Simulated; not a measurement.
**Run report: C2H7AlBF, geometry relaxation**

The run: geometry relaxation of C2H7AlBF. Method and program: UKS B3LYP-D4/STO-3G.

It belongs to a series of runs on one base structure; here: start relaxed. Figures and captions count atoms from 1; the log counts them from 0 in places.

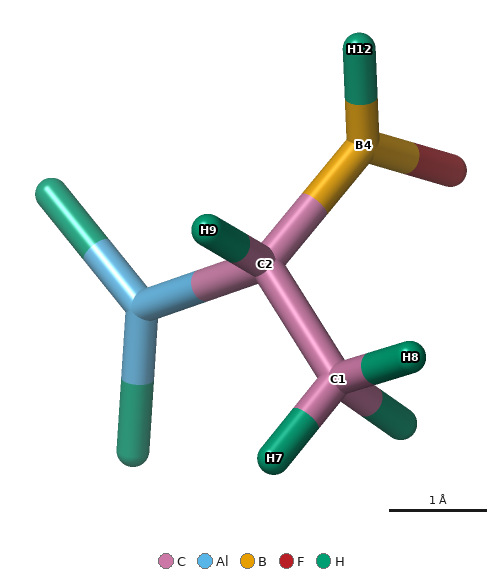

**Figure 1.** The starting structure (stick view, seen at a tilt; atoms are numbered from 1 in the order of the input). Sticks mark near contacts.

### Input
```yaml
crystal:
  periodic: [false, false, false]
  atoms:
    - { symbol: C, position_ang: [-1.1057, 0.7005, -0.3972] }
    - { symbol: C, position_ang: [-0.0389, -0.2978, -0.3958] }
    - { symbol: Al, position_ang: [0.0821, -1.1717, 1.3852] }
    - { symbol: B, position_ang: [1.4405, 0.3747, -0.7773] }
    - { symbol: F, position_ang: [1.9039, 1.4452, -0.0047] }
    - { symbol: H, position_ang: [-0.9632, 1.562, 0.3371] }
    - { symbol: H, position_ang: [-2.0984, 0.2629, -0.1676] }
    - { symbol: H, position_ang: [-1.2003, 1.2231, -1.4237] }
    - { symbol: H, position_ang: [-0.2621, -1.0706, -1.0955] }
    - { symbol: H, position_ang: [1.2148, -2.3058, 1.6647] }
    - { symbol: H, position_ang: [-0.8869, -0.7501, 2.5978] }
    - { symbol: H, position_ang: [1.9913, -0.0276, -1.689] }
magnetization:
  spin_polarized: true
basis:
  gaussian: { orbitals: STO-3G }
hamiltonian:
  xc: b3lyp
  dispersion: d4
relax:
  f_tol: 0.02
  max_steps: 40
```

Run on 1 thread of Arm Neoverse V1, 24 GiB of memory available, shared host.

Command:
```bash
dft run input.yaml --threads 1 --pin off --max-ram 2048MiB --backend cpu --events-out ev --progress --plain --runs-dir out
```

### What the program printed
```
The last accepted step is kept in [file] (removed where the run ends without a failure and the disk answers)
Engine: dft, aarch64-unknown-linux-gnu
Functional definition: B3LYP
  parameter a0 = 0.2
  parameter ax = 0.72
  parameter ac = 0.81
  exchange = (1 - a0 - ax)*slater_x + ax*b88_x + a0*exact_x
  correlation = (1 - ac)*vwn_rpa_c + ac*lyp_c
516 factors; integrals over basis functions are off by at most 3.0e-5 eV
mean field evaluation 1: about -12024.4076 eV, gradient 1.6e1 eV
mean field evaluation 2: about -12024.9404 eV, gradient 1.4e1 eV
mean field evaluation 4: about -12026.2470 eV, gradient 5.9e-1 eV
mean field evaluation 8: about -12026.1669 eV, gradient 9.1e-3 eV
mean field -12026.16689130 eV, -441.9534816265 hartree, gradient 4.2e-5 eV, S^2 0.000000; 0 other end points of the search recorded, 0 dependent functions left out
the calculation of the forces begins
reference -12026.16708835 eV, -441.9534888681 hartree; 23, 23 occupied and 13, 13 virtual orbitals, 516 factors
relax step   1: F+E_penalty+E_count = -12026.53057582 eV  Δ(F+E_penalty+E_count) = +0.000e0 eV  max|allowed force component| = 4.780e0 eV/Å  Δτ_max = 0.0000 Å  (23 SCF iters, accepted)
these checks for a lower state are left out or cut short: starts, cluster_reference, orbital_swaps, neighbouring_geometries, increment
516 factors; integrals over basis functions are off by at most 3.2e-5 eV
mean field evaluation 16: about -12027.0172 eV, gradient 1.6e-1 eV
mean field -12027.01760948 eV, -441.9847449429 hartree, gradient 2.2e-5 eV, S^2 0.000000; 0 other end points of the search recorded, 0 dependent functions left out
[... from here on the field's lines of each further geometry are left out, up to the last ...]
relax step   2: F+E_penalty+E_count = -12027.38630099 eV  Δ(F+E_penalty+E_count) = -8.557e-1 eV  max|allowed force component| = 1.475e0 eV/Å  Δτ_max = 0.1950 Å  (24 SCF iters, accepted)
relax step   3: F+E_penalty+E_count = -12027.34720781 eV  Δ(F+E_penalty+E_count) = +3.909e-2 eV  max|allowed force component| = 2.674e0 eV/Å  Δτ_max = 0.1991 Å  (29 SCF iters, rejected (line search))
relax step   4: F+E_penalty+E_count = -12027.48787350 eV  Δ(F+E_penalty+E_count) = -1.016e-1 eV  max|allowed force component| = 1.125e0 eV/Å  Δτ_max = 0.0971 Å  (25 SCF iters, accepted)
relax step   5: F+E_penalty+E_count = -12027.52267527 eV  Δ(F+E_penalty+E_count) = -3.480e-2 eV  max|allowed force component| = 5.738e-1 eV/Å  Δτ_max = 0.1000 Å  (24 SCF iters, accepted)
relax step   6: F+E_penalty+E_count = -12027.55277415 eV  Δ(F+E_penalty+E_count) = -3.010e-2 eV  max|allowed force component| = 2.964e-1 eV/Å  Δτ_max = 0.1462 Å  (24 SCF iters, accepted)
relax step   7: F+E_penalty+E_count = -12027.58341918 eV  Δ(F+E_penalty+E_count) = -3.065e-2 eV  max|allowed force component| = 1.500e-1 eV/Å  Δτ_max = 0.1999 Å  (25 SCF iters, accepted)
relax step   8: F+E_penalty+E_count = -12027.59446740 eV  Δ(F+E_penalty+E_count) = -1.105e-2 eV  max|allowed force component| = 6.993e-2 eV/Å  Δτ_max = 0.1294 Å  (25 SCF iters, accepted)
relax step   9: F+E_penalty+E_count = -12027.58329803 eV  Δ(F+E_penalty+E_count) = +1.117e-2 eV  max|allowed force component| = 2.573e-1 eV/Å  Δτ_max = 0.1353 Å  (24 SCF iters, rejected (line search))
relax step  10: F+E_penalty+E_count = -12027.59698343 eV  Δ(F+E_penalty+E_count) = -2.516e-3 eV  max|allowed force component| = 1.303e-1 eV/Å  Δτ_max = 0.0649 Å  (25 SCF iters, accepted)
relax step  11: F+E_penalty+E_count = -12027.59979406 eV  Δ(F+E_penalty+E_count) = -2.811e-3 eV  max|allowed force component| = 8.489e-2 eV/Å  Δτ_max = 0.1000 Å  (25 SCF iters, accepted)
relax step  12: F+E_penalty+E_count = -12027.60073032 eV  Δ(F+E_penalty+E_count) = -9.363e-4 eV  max|allowed force component| = 8.593e-2 eV/Å  Δτ_max = 0.0641 Å  (25 SCF iters, accepted)
relax step  13: F+E_penalty+E_count = -12027.60136187 eV  Δ(F+E_penalty+E_count) = -6.316e-4 eV  max|allowed force component| = 9.184e-2 eV/Å  Δτ_max = 0.0340 Å  (21 SCF iters, accepted)
relax step  14: F+E_penalty+E_count = -12027.60230867 eV  Δ(F+E_penalty+E_count) = -9.468e-4 eV  max|allowed force component| = 8.610e-2 eV/Å  Δτ_max = 0.0587 Å  (25 SCF iters, accepted)
relax step  15: F+E_penalty+E_count = -12027.60296114 eV  Δ(F+E_penalty+E_count) = -6.525e-4 eV  max|allowed force component| = 1.265e-1 eV/Å  Δτ_max = 0.0748 Å  (25 SCF iters, accepted)
relax step  16: F+E_penalty+E_count = -12027.60362882 eV  Δ(F+E_penalty+E_count) = -6.677e-4 eV  max|allowed force component| = 9.069e-2 eV/Å  Δτ_max = 0.0559 Å  (25 SCF iters, accepted)
relax step  17: F+E_penalty+E_count = -12027.60402747 eV  Δ(F+E_penalty+E_count) = -3.987e-4 eV  max|allowed force component| = 4.764e-2 eV/Å  Δτ_max = 0.0150 Å  (21 SCF iters, accepted)
relax step  18: F+E_penalty+E_count = -12027.60427495 eV  Δ(F+E_penalty+E_count) = -2.475e-4 eV  max|allowed force component| = 3.145e-2 eV/Å  Δτ_max = 0.0247 Å  (21 SCF iters, accepted)
relax step  19: F+E_penalty+E_count = -12027.60441918 eV  Δ(F+E_penalty+E_count) = -1.442e-4 eV  max|allowed force component| = 1.835e-2 eV/Å  Δτ_max = 0.0278 Å  (21 SCF iters, accepted)
the calculation of the forces begins
reference -12027.23672781 eV, -441.9927973932 hartree; 23, 23 occupied and 13, 13 virtual orbitals, 516 factors
relax step  20: F+E_penalty+E_count = -12027.60448534 eV  Δ(F+E_penalty+E_count) = -6.615e-5 eV  max|allowed force component| = 7.957e-3 eV/Å  Δτ_max = 0.0250 Å  (20 SCF iters, accepted)
```

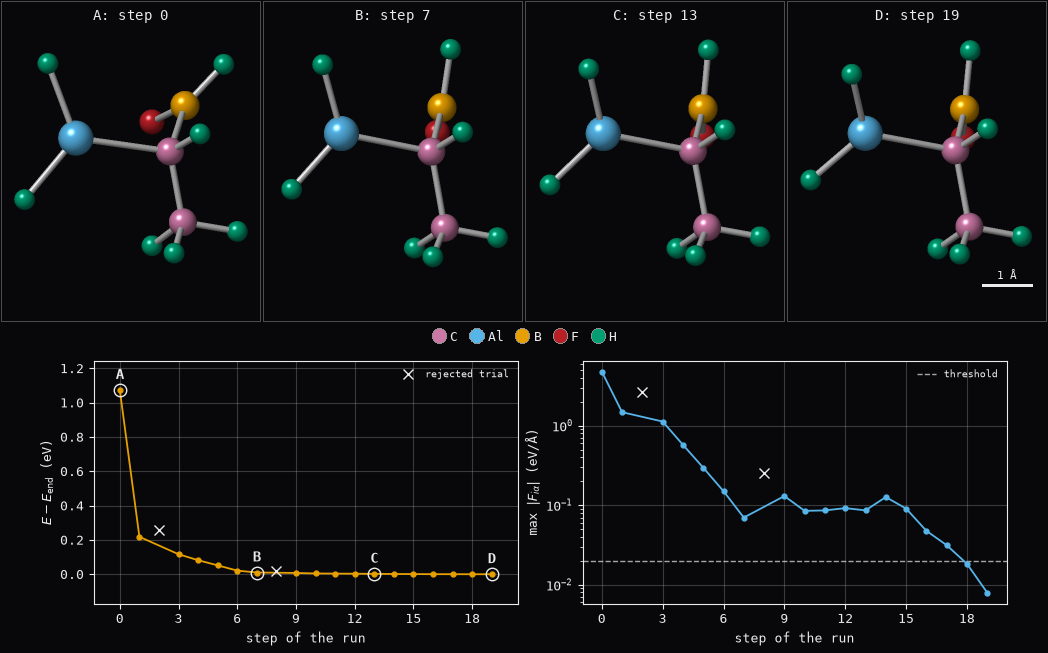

**Figure 2.** Frames of the relaxation (ball-and-stick view, seen at a tilt) above the curves, on which the letters mark them (the first geometry is step 0 here and step 1 in the log).

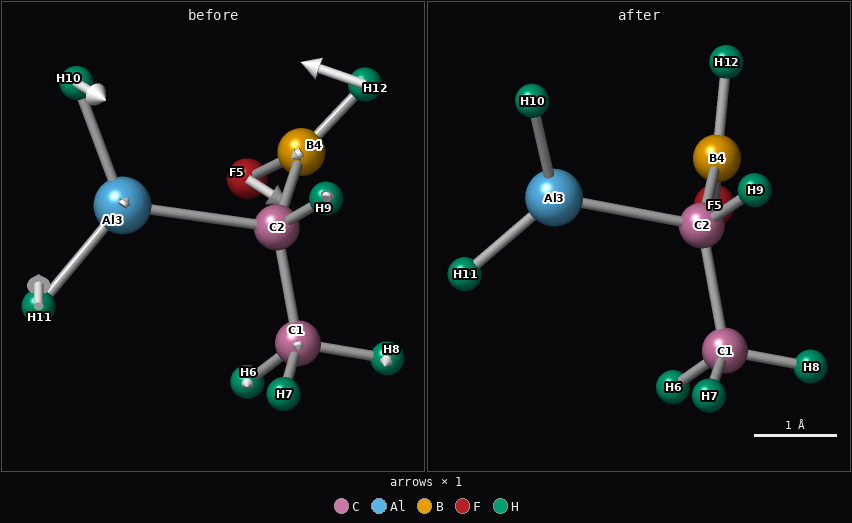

**Figure 3.** Before (left) and after (right) the relaxation, at one scale (ball-and-stick view, seen at a tilt). The white arrows give the displacements, at true length. The largest move after the best rigid fit is that of H12, 0.84 Å. By element the largest moves are H 0.84 Å, F 0.60 Å, B 0.15 Å, Al 0.12 Å, C 0.10 Å. Among the contacts that change: Al3–H10 1.627 → 1.500 Å, C2–B4 1.669 → 1.558 Å, Al3–H11 1.608 → 1.500 Å, C1–C2 1.461 → 1.564 Å. Among the angles that change: F5–B4–H12 123.5° → 117.6°, C2–C1–H6 115.1° → 111.0°, H10–Al3–H11 118.2° → 121.8°. Over 19 geometry steps the energy falls by 1.074 eV. The largest force component goes from 4.8 to 0.008 eV/Å. The line search rejected the trial steps at points 2, 8 (counted from 0) and went back. (Atoms are counted from 1 in the order of the input.)

```
516 factors; integrals over basis functions are off by at most 4.9e-5 eV
mean field -12027.23653238 eV, -441.9927902111 hartree, gradient 2.7e-5 eV, S^2 0.000000; 1 other end points of the search recorded, 0 dependent functions left out
the calculation of the forces begins
reference -12027.23672781 eV, -441.9927973932 hartree; 23, 23 occupied and 13, 13 virtual orbitals, 516 factors
Total energy: -12027.60468077 eV, -442.0063194151 hartree
Atom 0 at    -1.196818     0.730188    -0.389724 Å, force    -0.003187     0.000765    -0.004910 eV/Å
Atom 1 at     0.015175    -0.258457    -0.387220 Å, force     0.007957     0.002986     0.004564 eV/Å
Atom 2 at     0.163610    -1.203510     1.295938 Å, force    -0.003481    -0.001509    -0.001493 eV/Å
Atom 3 at     1.400523     0.410371    -0.636283 Å, force    -0.002236     0.002834     0.004133 eV/Å
Atom 4 at     1.594726     1.701613    -0.438225 Å, force    -0.000044    -0.003016    -0.003082 eV/Å
Atom 5 at    -1.057154     1.528914     0.356210 Å, force     0.000277    -0.000390    -0.000735 eV/Å
Atom 6 at    -2.149229     0.224685    -0.157853 Å, force     0.001239     0.000772     0.000418 eV/Å
Atom 7 at    -1.321137     1.217494    -1.371130 Å, force    -0.000614    -0.001647     0.003736 eV/Å
Atom 8 at    -0.138010    -1.046073    -1.144199 Å, force    -0.001025    -0.000301     0.001450 eV/Å
Atom 9 at     0.679378    -2.611701     1.303779 Å, force    -0.002303     0.004833     0.003245 eV/Å
Atom 10 at    -0.250183    -0.506445     2.558132 Å, force     0.004446    -0.005412    -0.007716 eV/Å
Atom 11 at     2.336219    -0.242281    -0.955424 Å, force    -0.001030     0.000085     0.000391 eV/Å
Dipole moment:    -0.120322    -0.096734     0.110637 e Å
```

### Trajectory as extended XYZ (Å, eV, eV/Å), 9 of the 20 frames kept, from step=1 to step=20
```
12
Properties=species:S:1:pos:R:3:forces:R:3 step=1 energy=-12026.53058
C    -1.1057    0.7005   -0.3972   -2.8988   4.3311  -0.9075
C    -0.0389   -0.2978   -0.3958    4.7800  -0.8070   1.9953
Al    0.0821   -1.1717    1.3852    0.5926  -0.7344   1.1055
B     1.4405    0.3747   -0.7773   -2.0493   1.9750   3.3762
F     1.9039    1.4452   -0.0047   -0.9820  -2.8129  -2.1918
H    -0.9632    1.5620    0.3371   -0.0056  -1.1457  -0.7110
H    -2.0984    0.2629   -0.1676    0.0724   0.1688  -0.1115
H    -1.2003    1.2231   -1.4237   -0.1068  -0.7961   1.4720
H    -0.2621   -1.0706   -1.0955   -0.1558  -1.0259  -1.1279
H     1.2148   -2.3058    1.6647   -1.5518   1.5288  -0.4549
H    -0.8869   -0.7501    2.5978    1.1088  -0.4445  -1.5735
H     1.9913   -0.0276   -1.6890    1.1962  -0.2372  -0.8708
12
Properties=species:S:1:pos:R:3:forces:R:3 step=3 energy=-12027.34721 accepted=F
C    -1.1546    0.7577   -0.3774   -0.0769   0.1495   0.1109
C    -0.0012   -0.2978   -0.3519    0.5040  -0.4666   0.0595
Al    0.1306   -1.1806    1.3621   -0.2868   0.2322  -0.3487
B     1.4336    0.2740   -0.6608   -0.3255   2.6744  -0.6547
F     1.7860    1.4933   -0.1582   -0.2846  -1.9283  -0.3988
H    -0.9830    1.5619    0.3539    0.0589   0.0510   0.0437
H    -2.1373    0.3152   -0.1391    0.0943  -0.1085   0.0381
H    -1.2637    1.2377   -1.3624    0.1015  -0.0005  -0.1024
H    -0.2169   -1.0846   -1.0982    0.0169   0.0643   0.0912
H     1.1493   -2.2287    1.5658    0.3841  -0.4071   0.0821
H    -0.7976   -0.7642    2.4415   -0.2092   0.0847   0.3171
H     2.1317   -0.1391   -1.5413    0.0234  -0.3451   0.7621
12
Properties=species:S:1:pos:R:3:forces:R:3 step=6 energy=-12027.55277
C    -1.1540    0.7691   -0.3642   -0.0102  -0.2365   0.0510
C     0.0063   -0.2924   -0.3773   -0.1659   0.2300  -0.1044
Al    0.1348   -1.1858    1.3309    0.0500  -0.0657   0.0045
B     1.3925    0.3410   -0.7159    0.2664  -0.0125  -0.0301
F     1.7067    1.5379   -0.2388    0.0498  -0.1912  -0.2094
H    -0.9513    1.5762    0.3565    0.0306   0.0274   0.0088
H    -2.1200    0.3149   -0.0871    0.0000   0.0246   0.0075
H    -1.2864    1.2336   -1.3536   -0.0091   0.0448  -0.0467
H    -0.2282   -1.0721   -1.1221    0.0306  -0.0119   0.0270
H     1.1521   -2.2684    1.5337   -0.0080  -0.0228  -0.0096
H    -0.7891   -0.7657    2.4348   -0.0036   0.0019   0.0051
H     2.2136   -0.2436   -1.3629   -0.2307   0.2120   0.2964
12
Properties=species:S:1:pos:R:3:forces:R:3 step=8 energy=-12027.59447
C    -1.1851    0.7822   -0.3705   -0.0038  -0.0526   0.0327
C    -0.0089   -0.2475   -0.3811    0.0157   0.0110   0.0327
Al    0.1594   -1.2028    1.2949    0.0154   0.0106   0.0364
B     1.3964    0.3525   -0.6765    0.0699   0.0044   0.0402
F     1.6762    1.6213   -0.4332   -0.0257  -0.0166  -0.0428
H    -0.9926    1.6003    0.3426    0.0171  -0.0178  -0.0162
H    -2.1397    0.3133   -0.0825   -0.0358   0.0076   0.0074
H    -1.3344    1.2403   -1.3619    0.0075   0.0081  -0.0174
H    -0.2124   -1.0493   -1.1122   -0.0040   0.0217  -0.0468
H     1.0961   -2.3685    1.4020   -0.0105  -0.0149  -0.0385
H    -0.6567   -0.7567    2.4696   -0.0304   0.0201   0.0209
H     2.2788   -0.3404   -1.0572   -0.0155   0.0184  -0.0086
12
Properties=species:S:1:pos:R:3:forces:R:3 step=11 energy=-12027.59979
C    -1.1842    0.7676   -0.3728    0.0094   0.0133   0.0113
C     0.0014   -0.2515   -0.3731    0.0090  -0.0249  -0.0312
Al    0.1566   -1.2165    1.2977   -0.0413   0.0301   0.0849
B     1.3989    0.3753   -0.6618   -0.0024   0.0401  -0.0176
F     1.6313    1.6630   -0.4775    0.0080  -0.0386  -0.0004
H    -0.9925    1.5930    0.3311   -0.0088  -0.0045   0.0130
H    -2.1399    0.3009   -0.0818    0.0030  -0.0044   0.0010
H    -1.3327    1.2186   -1.3682    0.0022  -0.0151  -0.0007
H    -0.1829   -1.0413   -1.1232    0.0091  -0.0044   0.0132
H     0.9764   -2.4719    1.3617   -0.0217   0.0212  -0.0283
H    -0.5614   -0.6886    2.5084    0.0402  -0.0234  -0.0604
H     2.3062   -0.3039   -1.0067   -0.0067   0.0107   0.0150
12
Properties=species:S:1:pos:R:3:forces:R:3 step=13 energy=-12027.60136
C    -1.1866    0.7595   -0.3763   -0.0031  -0.0041   0.0054
C     0.0067   -0.2507   -0.3731    0.0315   0.0020  -0.0300
Al    0.1570   -1.2135    1.2984   -0.0103  -0.0526   0.0892
B     1.4008    0.3883   -0.6555   -0.0100  -0.0501  -0.0068
F     1.6196    1.6788   -0.4858    0.0097   0.0322   0.0099
H    -1.0059    1.5850    0.3306   -0.0006  -0.0078   0.0007
H    -2.1393    0.2838   -0.0903   -0.0049  -0.0022  -0.0018
H    -1.3353    1.2096   -1.3720    0.0035  -0.0034   0.0011
H    -0.1660   -1.0431   -1.1232   -0.0064   0.0123   0.0111
H     0.8983   -2.5218    1.3306   -0.0507   0.0918  -0.0055
H    -0.4913   -0.6441    2.5307    0.0545  -0.0305  -0.0799
H     2.3189   -0.2870   -0.9802   -0.0130   0.0123   0.0066
12
Properties=species:S:1:pos:R:3:forces:R:3 step=15 energy=-12027.60296
C    -1.1944    0.7459   -0.3834   -0.0042   0.0052   0.0276
C     0.0113   -0.2489   -0.3803    0.0122  -0.0031   0.0071
Al    0.1634   -1.2021    1.2965    0.0067  -0.1265   0.0193
B     1.4031    0.3986   -0.6444   -0.0001   0.0370  -0.0125
F     1.6173    1.6906   -0.4695   -0.0154  -0.0316   0.0036
H    -1.0358    1.5596    0.3431   -0.0044  -0.0092  -0.0264
H    -2.1449    0.2516   -0.1208    0.0065   0.0028  -0.0058
H    -1.3352    1.2111   -1.3731    0.0049   0.0108   0.0004
H    -0.1514   -1.0449   -1.1274   -0.0015   0.0115  -0.0103
H     0.7939   -2.5677    1.3014   -0.0354   0.1010   0.0150
H    -0.3778   -0.5764    2.5485    0.0240   0.0035  -0.0166
H     2.3275   -0.2727   -0.9566    0.0067  -0.0013  -0.0014
12
Properties=species:S:1:pos:R:3:forces:R:3 step=18 energy=-12027.60427
C    -1.1955    0.7364   -0.3875   -0.0102   0.0051  -0.0081
C     0.0126   -0.2565   -0.3846   -0.0009  -0.0153   0.0098
Al    0.1632   -1.2064    1.2958   -0.0204   0.0284   0.0267
B     1.4001    0.4048   -0.6381    0.0037   0.0205  -0.0195
F     1.6004    1.6964   -0.4476    0.0010  -0.0115   0.0041
H    -1.0490    1.5402    0.3515    0.0011  -0.0029   0.0051
H    -2.1488    0.2362   -0.1469    0.0073   0.0046  -0.0014
H    -1.3227    1.2173   -1.3717   -0.0021  -0.0051   0.0057
H    -0.1445   -1.0439   -1.1413    0.0025  -0.0018   0.0062
H     0.7269   -2.5955    1.3080    0.0006  -0.0061  -0.0038
H    -0.2968   -0.5309    2.5553    0.0132  -0.0160  -0.0315
H     2.3312   -0.2534   -0.9588    0.0041   0.0001   0.0068
12
Properties=species:S:1:pos:R:3:forces:R:3 step=20 energy=-12027.60448
C    -1.1968    0.7302   -0.3897   -0.0032   0.0008  -0.0049
C     0.0152   -0.2585   -0.3872    0.0080   0.0030   0.0046
Al    0.1636   -1.2035    1.2959   -0.0035  -0.0015  -0.0015
B     1.4005    0.4104   -0.6363   -0.0022   0.0028   0.0041
F     1.5947    1.7016   -0.4382    0.0000  -0.0030  -0.0031
H    -1.0572    1.5289    0.3562    0.0003  -0.0004  -0.0007
H    -2.1492    0.2247   -0.1579    0.0012   0.0008   0.0004
H    -1.3211    1.2175   -1.3711   -0.0006  -0.0016   0.0037
H    -0.1380   -1.0461   -1.1442   -0.0010  -0.0003   0.0014
H     0.6794   -2.6117    1.3038   -0.0023   0.0048   0.0032
H    -0.2502   -0.5064    2.5581    0.0044  -0.0054  -0.0077
H     2.3362   -0.2423   -0.9554   -0.0010   0.0001   0.0004
```

### Summary

```tsv
quantity	value
outcome	converged
total energy	−12027.6047 eV
mean-field energy	−12027.2367 eV
largest force (length of the vector) at the end	0.010 eV/Å
wall time	80 s
peak memory	0.17 GiB
```
